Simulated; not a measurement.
**C₂H₅AlO: density, localisation and related maps**

```yaml
atoms:
  - { symbol: C, position_ang: [-0.3115, 1.2675, -0.6653] }
  - { symbol: C, position_ang: [0.3210, 0.1325, -0.3407] }
  - { symbol: O, position_ang: [1.4748, -0.1783, -1.0095] }
  - { symbol: Al, position_ang: [-0.4811, -0.9602, 1.0614] }
  - { symbol: H, position_ang: [0.0600, 1.9403, -1.4344] }
  - { symbol: H, position_ang: [-1.2264, 1.5413, -0.1545] }
  - { symbol: H, position_ang: [1.8224, -1.0105, -0.6819] }
  - { symbol: H, position_ang: [0.2495, -2.3146, 1.4667] }
  - { symbol: H, position_ang: [-1.8204, -0.4642, 1.7411] }
```

Geometry: PBE0-D4/def2-TZVP.

All numbers below come from RKS PBE0-D4/def2-TZVPP.

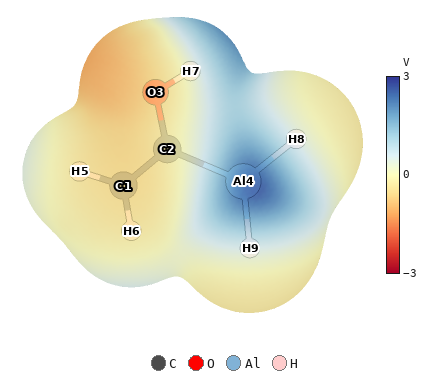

Figure 1. The electrostatic potential painted on the density surface at 0.001 e/bohr³, seen across its widest extent; the colour scale runs from red (negative) to blue (positive).

Q: Where is the surface potential most negative and most positive?

A: The most negative region (about −1.1 V, or −25 kcal/mol for a unit charge) lies over O3, the most positive (about +2.6 V, or +60 kcal/mol for a unit charge) over Al4. O3 is a likely acceptor of a hydrogen bond.

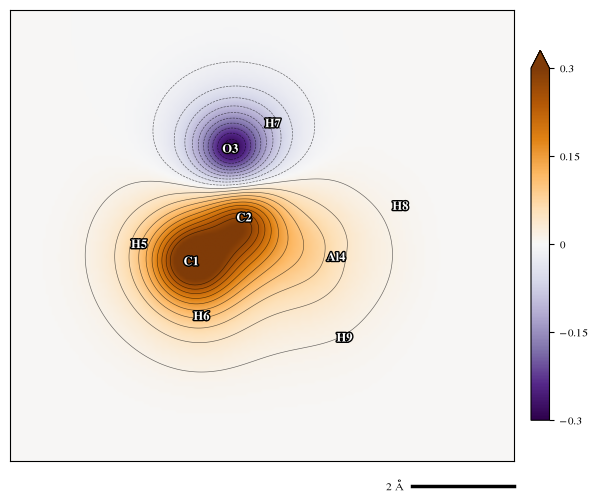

Figure 2. The HOMO on a plane 0.8 Å above the molecular plane (values in Å⁻³ᐟ²; the overall sign is arbitrary).

Q: What is the character of this orbital?

A: By Hirshfeld shares it lies mainly on C1 (about 40 %), O3 (about 25 %) and C2 (about 25 %); it changes sign across the molecular plane (π type); π-bonding across C1–C2; π-antibonding (a node) across C2–O3. Its energy is −6.90 eV.

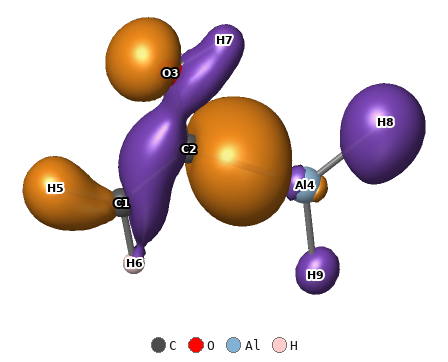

Figure 3. The HOMO−1 at ±0.15 Å⁻³ᐟ² (orange and purple are the two phases), seen at a tilt.

Q: Describe this orbital and give its energy.

A: Its weight (Hirshfeld) is mainly on C2 (about 30 %), Al4 (about 20 %), O3 (about 20 %), C1 (about 10 %) and H8 (about 10 %); it is symmetric in the molecular plane (an in-plane orbital: σ, lone-pair or in-plane π type). Its energy is −8.11 eV.

Run time: the PBE0-D4/def2-TZVPP single point behind this (9 atoms in its input) took 2.4 s of wall time on 2 threads of Arm Neoverse V2. Command: `dft run in.yaml --threads 2 --pin off --events-out ev --progress --plain --max-ram 4352MiB`. The host was shared, so the time is rough. The program was a development build.
